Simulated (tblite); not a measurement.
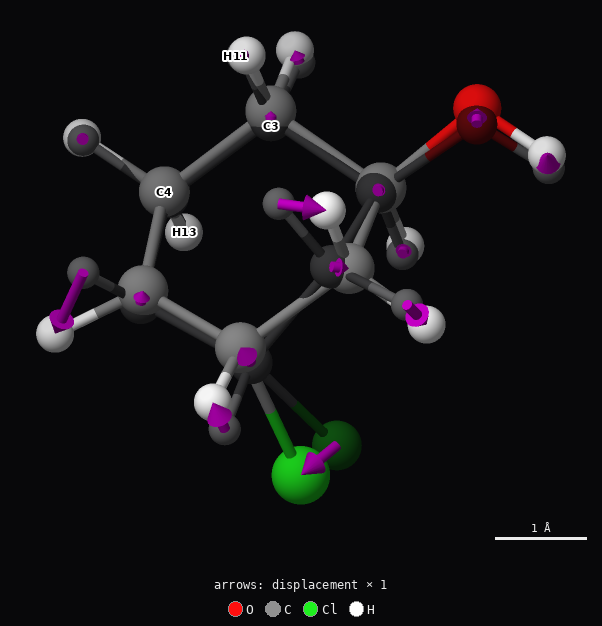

A relaxation of C₆H₁₀ClO (multiplicity 2). The starting structure is drawn faded, the final one solid; purple arrows show the displacements, at their true length. The two geometries are superimposed by the best rigid fit.

A ball-and-stick model, seen at a tilt.

All numbers below come from GFN2-xTB geometry optimisation, gas phase in tblite. 

Q: Atoms of which element are displaced furthest, and by how much?

A: Hydrogen: up to 1.04 Å, against 0.58 Å for chlorine.

Q: What happened in the run?

A: The energy falls by 94.9 kJ/mol in 70 geometry steps. An H atom moves most after the best rigid fit: 1.04 Å. By element the largest moves are H 1.04 Å, Cl 0.58 Å, C 0.31 Å, O 0.24 Å. Among the contacts that change: C–Cl 1.783 → 1.951 Å, C–C 1.495 → 1.428 Å, C–C 1.487 → 1.528 Å, C–O 1.373 → 1.412 Å. Among the angles between lasting bonds that change: C–C–H 108.1° → 118.7°, C–C–H 109.8° → 118.2°, O–C–C 115.4° → 107.8°. Among other motions, torsion angles change about C–O by about 45°.

The GFN2-xTB geometry optimisation behind this (18 atoms in its input) needed 0.42 s of wall time on one thread of Arm Neoverse V2, with a peak memory of 0.18 GiB. The host was shared, so the time is rough.
